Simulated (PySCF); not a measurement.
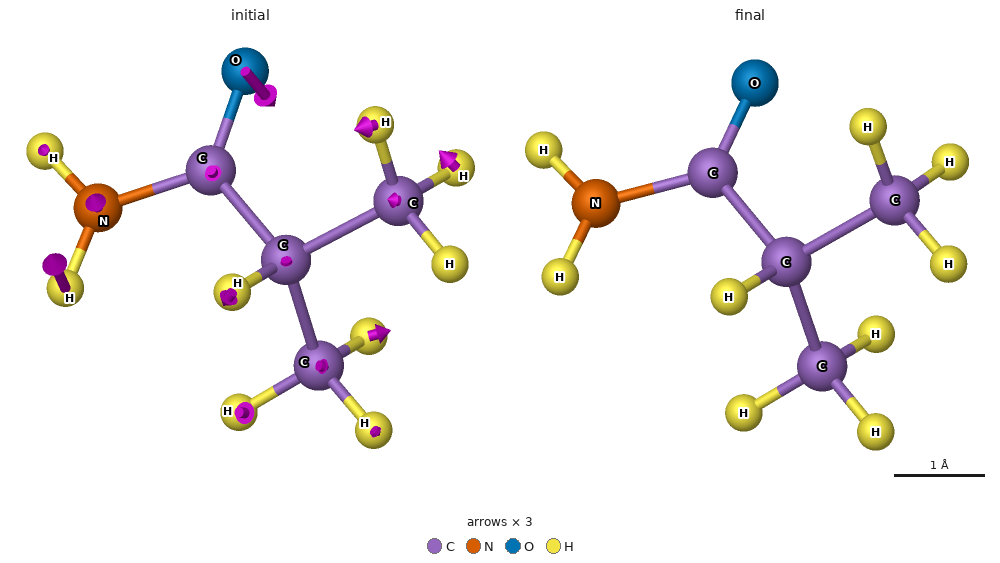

The structure of C4H9NO before (left) and after (right) a relaxation, at one scale. The purple arrows give the displacements, magnified 3 times.

Style: ball-and-stick. Shown at a tilt.

The start comes from MMFF94s.

Computed with PySCF, PBE0-D3(BJ)/def2-SVP geometry optimisation, gas phase. 

Describe what moved and what it gained.

Answer. Over 6 geometry steps the energy falls by 0.030 eV. The largest force component goes from 0.72 to 0.016 eV/Å. An H atom moves most after the best rigid fit: 0.27 Å. By element the largest moves are H 0.27 Å, O 0.26 Å, N 0.10 Å, C 0.06 Å. Near-neighbour distances that change, for instance: C–O 1.225 → 1.214 Å, C–H 1.097 → 1.105 Å, C–C 1.526 → 1.520 Å. The run took of the order of 40 core-seconds on a shared host.
